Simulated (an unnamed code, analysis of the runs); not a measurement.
# Scatterers in a linear Pt chain, part 5 of 5

Aim: how strongly do single defects scatter electrons in this chain?

unnamed code; DFT PBEsol, plane waves, PAW; relaxation of a chain's period (the session's first sound run).

So far, transmission at the energy nearest the Fermi level, one spin: step 5 (transmission, 13 atoms) 1.72; step 8 (the open system, 13 atoms) 2.02.

## (11) Transmission between the leads, 14 atoms

This step: DFT PBEsol, plane waves, PAW; transmission of a junction in a chain (unnamed code).

The transmission is computed for this geometry in the same way.

File input.yaml:

```yaml
crystal:
  lattice:
    - [7.5, 0.0, 0.0]
    - [0.0, 7.5, 0.0]
    - [0.0, 0.0, 30.1817164377]
  atoms:
    - { symbol: Pt, position: [0.5, 0.5, 0.0] }
    - { symbol: Pt, position: [0.5, 0.5, 0.076923077] }
    - { symbol: Pt, position: [0.5, 0.5, 0.153846154] }
    - { symbol: Pt, position: [0.5, 0.5, 0.230769231] }
    - { symbol: Pt, position: [0.5, 0.4008256221, 0.3066005522] }
    - { symbol: Pt, position: [0.5, 0.5285567345, 0.3800961411] }
    - { symbol: Pt, position: [0.5, 0.4467765473, 0.4572695483] }
    - { symbol: Pt, position: [0.5, 0.4766721996, 0.5381632817] }
    - { symbol: Pt, position: [0.5, 0.5781538779, 0.6146734483] }
    - { symbol: Pt, position: [0.5, 0.5, 0.692307692] }
    - { symbol: Pt, position: [0.5, 0.5, 0.769230769] }
    - { symbol: Pt, position: [0.5, 0.5, 0.846153846] }
    - { symbol: Pt, position: [0.5, 0.5, 0.923076923] }
    - { symbol: Li, position: [0.5, 0.7474398754, 0.4911865705] }
kpoints:
  mp_grid: { grid: [1, 1, 4] }
scf:
  occupations: { method: fermi_dirac, width: 0.05 }
hamiltonian:
  xc: pbesol
output:
  transmission:
    e_range: [-2, 2]
    de: 0.035
    kmesh: [1, 1]
    reduced_basis: true
    leads: [[12, 0]]
  dos: { projected: true, e_range: [-4, 3] }
  write_potential: true
  write_density: true
  volumetric_format: npy
```

Launch:

```bash
$ dft run input.yaml --threads 4 --pin off --max-ram 8192MiB --backend cpu --events-out ev --progress --plain --runs-dir out
```

Numbers of over 12 decimals in the logs are rounded to 6 here.

What it wrote:

```text
[...]
Crystal: 14 atoms, lattice volume = 1697.722 Å³
Basis set: ecut = 420 eV, 33221 PW (Γ)
Bands: 143, of which v1, the nominal top of the filled ones, is band 119 counted from 1 (118 counted from 0)
Symmetry: 2 space group operations
[...]
k-points: 3 of 4 (time reversal used)
[...]
SCF iter   1: F=—  HF=-161155.161130 eV  |F-HF|=—  |Δ(HF+E_count)|=         —  Δρ=1.05e-2  dr2=1.74e1  ethr=1.77e-3  ⟨swp⟩=6.3  Hψ=1658  notcnv=0  defer=15
[...]
SCF iter  12: F=-161154.908654 eV  HF=-161154.908654 eV  |F-HF|=2.40e-8  |Δ(HF+E_count)|=   2.01e-9  Δρ=9.75e-7  dr2=3.04e-8  ethr=4.22e-11  ⟨swp⟩=17.0  Hψ=1336  notcnv=0
SCF 1 converged in 12 iterations: F = -161154.908654 eV  dr2 = 3.04e-8
[...]
transmission: 38 of 228 steps passed
transmission: 76 of 228 steps passed
[...]
transmission: 228 of 228 steps passed
[...]
SCF converged after 12 iterations
Free energy (F): -161154.908654 eV
[...]
Internal energy: -161154.736720 eV  (E = F + TS)
E sigma→0 (E₀):  -161154.822687 eV
Entropy (-TS):   -0.171934 eV (-12.281 meV/atom)
Fermi energy:    -2.563424 eV
[...]
--- Band table (eV) ---
  k-point 0: bands = [... 115 lower, -2.8169, -2.7465, -2.6326, -2.5367, -2.4183, -2.3147, -2.2625, -2.2278, ... 20 higher]
  k-point 1: bands = [... 115 lower, -2.8241, -2.7886, -2.6534, -2.5651, -2.4442, -2.3759, -2.2548, -2.1575, ... 20 higher]
  k-point 2: bands = [... 115 lower, -2.7784, -2.7324, -2.6767, -2.5766, -2.5541, -2.3274, -2.2707, -2.1832, ... 20 higher]
--- Transmission ---
  basis      : 497 plane waves across, 38 finite elements along
  points     : 1, standing for a mesh of 1 x 1
  unconverged: the k-mesh may be too coarse, since an axis without vacuum has one point: set a kmesh with more there, and mesh_tolerance
[...]
filled         : 41.6 meV under the level at which it is neutral
    channels       : 4.000000e0 a spin
[...]
junction   : crystal 0 to crystal 0, -0.46 to 27.40 Å
    transmission   : 1.795357e0 a spin
[...]
conductance    : 2.4820e14 S/m² at 300 K (2.4819e14 on every other energy)
[...]
resistance     : 2.2140e-3 Ω µm² beyond half of each lead's own
```

Run time: 50 s. Hardware: 4 threads of Arm Neoverse V2, shared host; peak memory 2.8 GiB; 3.1 min of CPU time.

Numbers from this step:

```yaml
energy_at_zero_smearing: -161154.8227 eV
transmission_at_the_energy_nearest_the_fermi_level_one_spin: 1.795
step_of_the_lead_s_hamiltonian: 83.7 meV
conductance_of_the_junction: 1.802 G₀
```

The transmission, one spin by energy, zero at the Fermi level:

```
energy (eV)  transmission, one spin
     -2.000                    2.00
     -1.790                    2.27
     -1.685                    2.33
     -1.615                    2.51
     -1.475                    2.88
     -1.405                    2.56
     -1.265                    3.55
     -1.195                    3.96
     -0.985                    4.44
     -0.810                    3.09
     -0.600                    2.50
     -0.390                    2.03
     -0.215                    2.19
     -0.005                    1.80
      0.205                    1.52
      0.415                   0.957
      0.590                   0.672
      0.800                   0.570
      1.010                   0.518
      1.185                   0.695
      1.395                   0.720
      1.605                   0.636
      1.815                   0.526
```

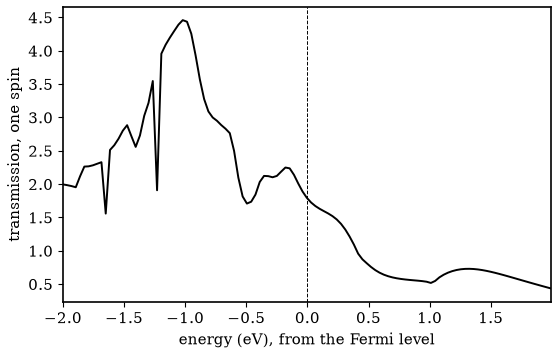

Transmission, one spin, plotted against energy.

Open channels of the lead, one spin against energy, zero at the Fermi level:

```
energy (eV)  open channels of the lead, one spin
     -2.000                                    3
     -1.790                                    4
     -1.615                                    6
     -1.405                                    6
     -1.195                                    6
     -0.985                                    6
     -0.810                                    6
     -0.600                                    6
     -0.390                                    4
     -0.215                                    4
     -0.005                                    4
      0.205                                    4
      0.415                                    4
      0.590                                    3
      0.800                                    3
      1.010                                    3
      1.185                                    1
      1.395                                    1
      1.605                                    1
      1.815                                    1
```

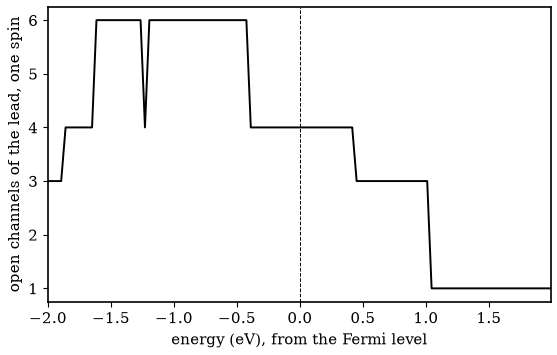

Open channels of the lead, one spin against energy.

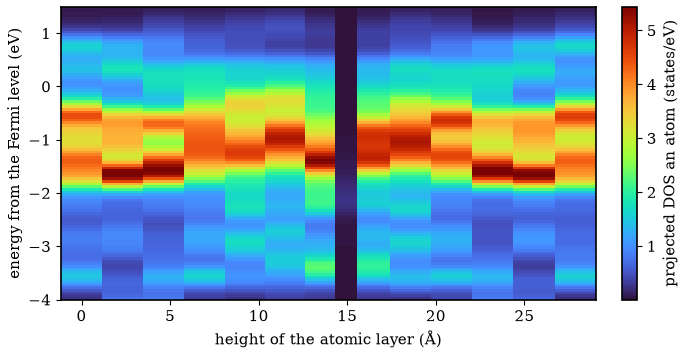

Projected DOS an atom over height of the atomic layer and energy from the Fermi level. Layers: Pt Pt Pt Pt Pt Pt Pt Li Pt Pt Pt Pt Pt Pt (hydrogen named only where alone); broadened by a Gaussian of 0.15 eV, since few k-points sample the long cell.

The conductance is 1.80 G₀, with 4 channels a spin open in the lead. The lead's Hamiltonian steps by 83.7 meV, which the program calls too much for a lead. The largest term of the program's error estimate is 21 %.

## (12) Conductance and thermopower from T(E), 14 atoms

This step: Landauer integrals over the computed T(E), interpolated linearly between its energies (analysis of the runs above).

Numbers from this step:

- conductance at 300 K, interpolated from T(E): 1.803 G₀
- thermopower at 300 K: 9.258 μV/K
- Lorenz number over L0: 1.017

T(E) held rigid; rough near sharp steps of T(E). Table of conductance at 300 K by shift of the leads' level:

```
shift of the leads' level (eV)  conductance at 300 K (G₀)
                          -1.6                       2.41
                          -1.4                       2.74
                          -1.2                       3.44
                          -1.0                       4.35
                          -0.8                       3.12
                          -0.6                       2.43
                          -0.4                       1.96
                          -0.2                       2.19
                           0.0                       1.80
                           0.2                       1.52
                           0.4                       1.03
                           0.6                      0.670
                           0.8                      0.571
                           1.0                      0.542
                           1.2                      0.697
                           1.4                      0.716
                           1.6                      0.638
```

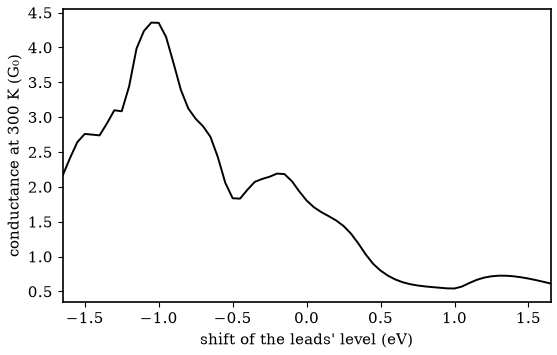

Conductance at 300 K, plotted against shift of the leads' level.

T(E) held rigid; rough near sharp steps of T(E). Table of thermopower at 300 K by shift of the leads' level:

```
shift of the leads' level (eV)  thermopower at 300 K (μV/K)
                         -1.50                        -3.16
                         -1.25                        -5.17
                         -1.00                         3.35
                         -0.75                         6.29
                         -0.50                         8.92
                         -0.25                        -2.70
                          0.00                         9.26
                          0.25                         9.63
                          0.50                         15.5
                          0.75                         4.03
                          1.00                        -3.24
                          1.25                        -2.86
                          1.50                         4.33
```

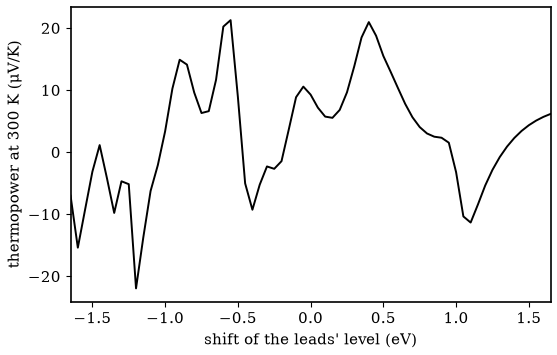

Thermopower at 300 K, plotted against shift of the leads' level.

The two levels move by half the bias each and T(E) is held rigid. The current from the zero-bias T(E) by bias:

```
bias (V)  current from the zero-bias T(E) (μA)
   0.000                                     0
   0.100                                  14.0
   0.200                                  28.3
   0.300                                  42.8
   0.400                                  57.3
   0.500                                  71.4
   0.600                                  85.0
   0.700                                  98.0
   0.800                                   110
   0.900                                   121
   1.000                                   131
   1.100                                   142
   1.200                                   153
   1.300                                   166
   1.400                                   179
   1.500                                   193
   1.600                                   207
   1.700                                   221
   1.800                                   237
   1.900                                   255
   2.000                                   274
```

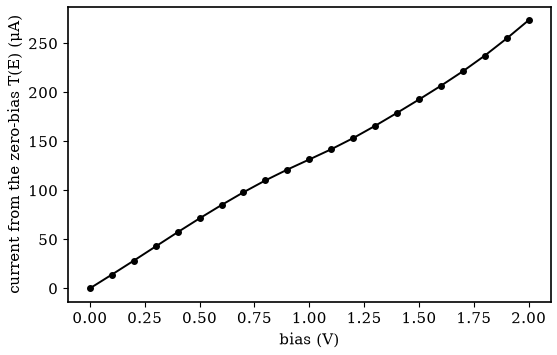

Current from the zero-bias T(E) against bias.

The thermopower is 9.26 μV/K. The Lorenz ratio is 1.02, where the Wiedemann-Franz law gives 1. Moving the level by up to 0.1 eV either way gives 5.7 to 11 μV/K.

## (13) The same system on other settings

This step: DFT PBEsol, plane waves, PAW; transmission of a junction in a chain; changed: kpoints.mp_grid.shift = [0.0, 0.0, 0.5], basis.ecutwfc = "300 eV", scf.initial_density.chi_scale = 0.0 (unnamed code).

System of this step: linear Pt chain, two Pt replaced by Sb, 3 periods apart. The cell holds 13 atoms: 11 Pt and 2 Sb. Cell: a = 7.500 Å, b = 7.500 Å, c = 30.290 Å, α = 90.0°, β = 90.0°, γ = 90.0°. Regions: held atoms, 8 atoms (8 Pt); free atoms, 5 atoms (3 Pt and 2 Sb). Vacuum lies along a and b. The structure's axis is c.

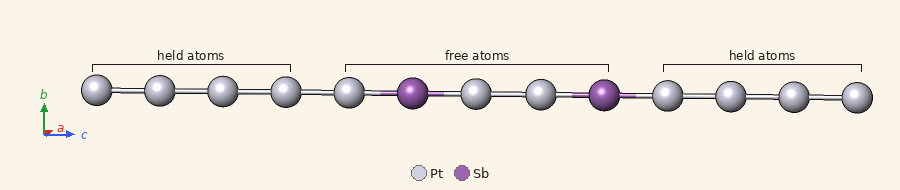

The cell of this step (platinum light grey, antimony purple).

The atoms of the transmission run (two Pt replaced by Sb, 3 periods apart) are kept and the input is varied, to see whether the result depends on it. The ELF is not written this time.

input.yaml, the sections that differ from step 11:

```yaml
crystal:
  lattice:
    - [7.5, 0.0, 0.0]
    - [0.0, 7.5, 0.0]
    - [0.0, 0.0, 30.2897164377]
  atoms:
    - { symbol: Pt, position: [0.5, 0.5, 0.0] }
    - { symbol: Pt, position: [0.5, 0.5, 0.076648803] }
    - { symbol: Pt, position: [0.5, 0.5, 0.153297605] }
    - { symbol: Pt, position: [0.5, 0.5, 0.229946408] }
    - { symbol: Pt, position: [0.5, 0.5, 0.3066486461] }
    - { symbol: Sb, position: [0.5, 0.5, 0.3837185183] }
    - { symbol: Pt, position: [0.5, 0.5, 0.4606382812] }
    - { symbol: Pt, position: [0.5, 0.5, 0.5394071247] }
    - { symbol: Sb, position: [0.5, 0.5, 0.6163289069] }
    - { symbol: Pt, position: [0.5, 0.5, 0.69340479] }
    - { symbol: Pt, position: [0.5, 0.5, 0.770053592] }
    - { symbol: Pt, position: [0.5, 0.5, 0.846702395] }
    - { symbol: Pt, position: [0.5, 0.5, 0.923351197] }
kpoints:
  mp_grid: { grid: [1, 1, 4], shift: [0.0, 0.0, 0.5] }
scf:
  occupations: { method: fermi_dirac, width: 0.05 }
  initial_density: { chi_scale: 0.0 }
basis:
  ecutwfc: "300 eV"
# hamiltonian, output: as in step 11
```

What it wrote:

```text
Warning: basis.ecutwfc = 300 eV is below the records' recommended 420 eV, and the density's cutoff is lower with it unless basis.ecutrho_ratio is high enough to keep the records' density cutoff: compare with a run at a higher cutoff
[...]
Crystal: 13 atoms, lattice volume = 1703.797 Å³
Basis set: ecut = 300 eV, 20153 PW (Γ)
Bands: 137, of which v1, the nominal top of the filled ones, is band 114 counted from 1 (113 counted from 0)
Symmetry: 8 space group operations
[...]
k-points: 2 of 4 (time reversal used)
[...]
SCF iter   1: F=—  HF=-149004.922687 eV  |F-HF|=—  |Δ(HF+E_count)|=         —  Δρ=3.08e-2  dr2=1.98e1  ethr=3.10e-3  ⟨swp⟩=8.0  Hψ=1150  notcnv=0  defer=1
[...]
SCF iter  15: F=-149001.227976 eV  HF=-149001.227976 eV  |F-HF|=1.69e-9  |Δ(HF+E_count)|=   1.82e-8  Δρ=5.69e-7  dr2=1.73e-8  ethr=4.39e-11  ⟨swp⟩=11.5  Hψ=789  notcnv=0
SCF 1 converged in 15 iterations: F = -149001.227976 eV  dr2 = 1.73e-8
[...]
transmission: 33 of 198 steps passed
transmission: 66 of 198 steps passed
[...]
transmission: 198 of 198 steps passed
[...]
SCF converged after 15 iterations
Free energy (F): -149001.227976 eV
[...]
Internal energy: -149001.066570 eV  (E = F + TS)
E sigma→0 (E₀):  -149001.147273 eV
Entropy (-TS):   -0.161406 eV (-12.416 meV/atom)
Fermi energy:    -2.618886 eV
[...]
--- Band table (eV) ---
  k-point 0: bands = [... 110 lower, -2.9795, -2.8461, -2.8461, -2.8227, -2.5831, -2.3415, -2.0668, -2.0628, ... 19 higher]
  k-point 1: bands = [... 110 lower, -2.9597, -2.7203, -2.6686, -2.6686, -2.5838, -2.4473, -2.3234, -2.2393, ... 19 higher]
--- Transmission ---
  basis      : 349 plane waves across, 33 finite elements along
  points     : 1, standing for a mesh of 1 x 1
[...]
filled         : 44.9 meV over the level at which it is neutral
    channels       : 4.000000e0 a spin
[...]
junction   : crystal 0 to crystal 0, 0.46 to 28.43 Å
    transmission   : 1.716647e0 a spin
[...]
conductance    : 2.3660e14 S/m² at 300 K (2.3663e14 on every other energy)
[...]
resistance     : 2.4117e-3 Ω µm² beyond half of each lead's own
```

The job ended after 40 s (4 threads; peak memory 1.6 GiB; 2.5 min of CPU time).

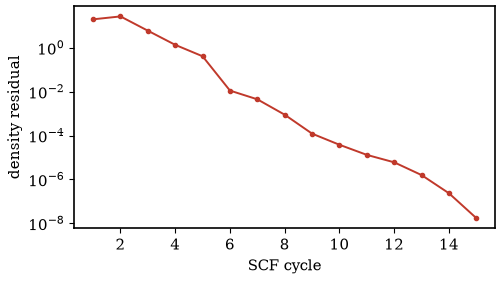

Residual by cycle in this run.

The run finished with changed settings (kpoints.mp_grid.shift = [0.0, 0.0, 0.5], basis.ecutwfc = "300 eV" and scf.initial_density.chi_scale = 0.0); it serves as a test.

## (14) Outcome

```json
{
  "conductance of the perfect wire": "4.00 G₀",
  "conductance, two Pt replaced by Sb, 3 periods apart": "1.72 G₀",
  "thermopower, two Pt replaced by Sb, 3 periods apart": "-2.45 μV/K",
  "conductance, one Pt replaced by Ge": "2.02 G₀",
  "thermopower, one Pt replaced by Ge": "-1.93 μV/K",
  "conductance, Li placed at the side, bridge site": "1.80 G₀",
  "thermopower, Li placed at the side, bridge site": "9.26 μV/K"
}
```

What this shows: The lowest conductance comes with two Pt replaced by Sb, 3 periods apart (1.72 G₀) and the highest with one Pt replaced by Ge (2.02 G₀). With two Pt replaced by Sb, 3 periods apart, 43 % of the conductance of that run's own lead (4.00 G₀) is left. With one Pt replaced by Ge, 51 % of the conductance of that run's own lead (4.00 G₀) is left. With Li placed at the side, bridge site, 45 % of the conductance of that run's own lead (4.00 G₀) is left. Transport is coherent and elastic here: the atoms are frozen, so scattering by vibrations plays no part. With Li placed at the side, bridge site several atoms of the wire itself moved far in the relaxation, so the changed stretch between the held leads may scatter as well as the defect. Adsorbates are named by the site where they were placed; the distances after each relaxation show where they ended. The free region is short: held atoms still bear up to 1.4 eV/Å after a relaxation. Spin-orbit coupling is left out, which matters for the bands of heavy atoms. In 4 runs the program finds the step of the lead's Hamiltonian too large, so longer leads may change the transmission. One term of the program's error estimate for a conductance, of a junction or of the perfect wire, reaches 21 % in this session. A junction with open d shells ran without spin, and none was tried there; atoms at the junction may want a moment. A cell with an odd number of electrons ran without spin; a level of the scatterer near the Fermi level could split if spin were allowed. The program marked the mesh across the current as unconverged: one point across may be too few, as where atoms come near their images or a face has no vacuum. The lead's cell of one atom keeps the chain straight and evenly spaced; a zigzag or dimerised form may lie lower.

[Logs are printed without paths, hosts, clocks, repeated set-up lines and the standing remarks that a program may print on its own settings, such as how far it seeks lower states.]

[Hosts, paths, dates, database ids (printed as entryN), source tags and the programs' standing remarks are cut or masked in the printed files.]
